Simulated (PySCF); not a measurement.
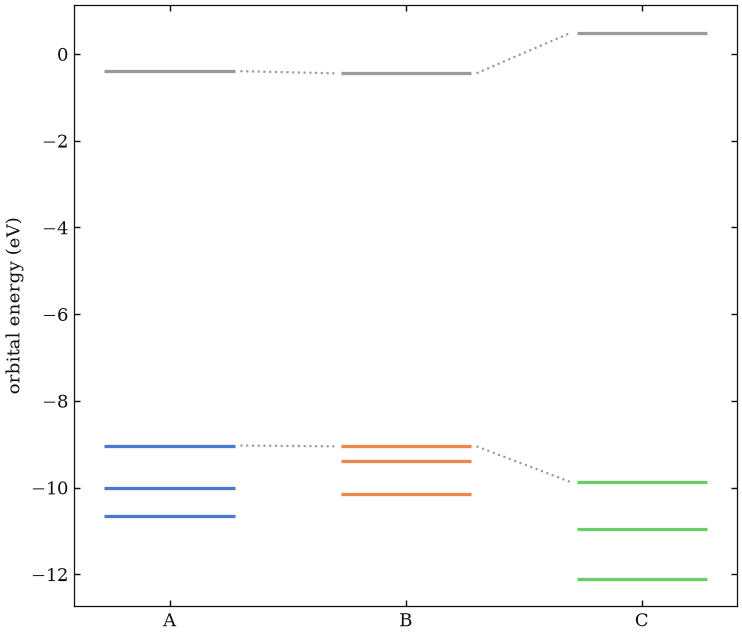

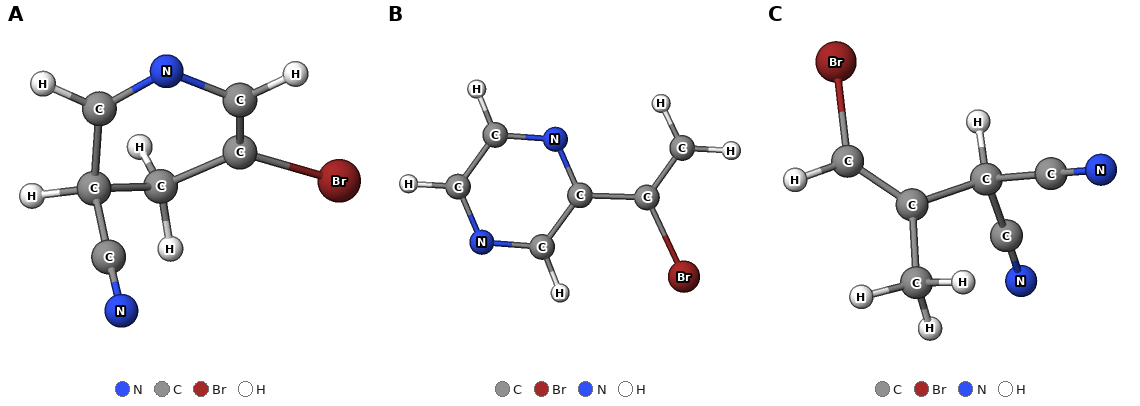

Related molecules: A is C₆H₅BrN₂, SMILES N#C[C@H]1C=NC=C(Br)C1; B is C₆H₅BrN₂, SMILES C=C(Br)c1cnccn1; C is C₆H₅BrN₂, SMILES C/C(=C/Br)C(C#N)C#N. Frontier orbital energies, ωB97X-D/def2-SVPD with PySCF, at a GFN2-xTB geometry (no frequency check); drawn are at most three filled levels and, in grey, the LUMO with any level within 0.03 eV of it; dotted lines join the HOMOs and the LUMOs.

### What does the change do to the frontier levels?

From A to B the HOMO hardly moves and the LUMO hardly moves, so the separation goes from 8.64 to 8.60 eV. From A to C the HOMO falls by 0.85 eV and the LUMO rises by 0.89 eV, so the separation goes from 8.64 to 10.37 eV.

Caveats, for all or some of the runs: empty levels above zero depend strongly on the basis; one conformer of a flexible molecule; spin-orbit coupling is left out, and with Br it can shift these levels and split any degenerate set; the tight-binding geometry is rougher than a DFT one and adds to the error.

Run times: 3 timed runs behind this (TDDFT wB97X-D/def2-SVPD; inputs of 14 atoms) took 63 to 77 s of wall time each, on one thread of Arm Neoverse V2 or Intel Xeon 6975P-C. The hosts were shared with other jobs, which can slow a run.
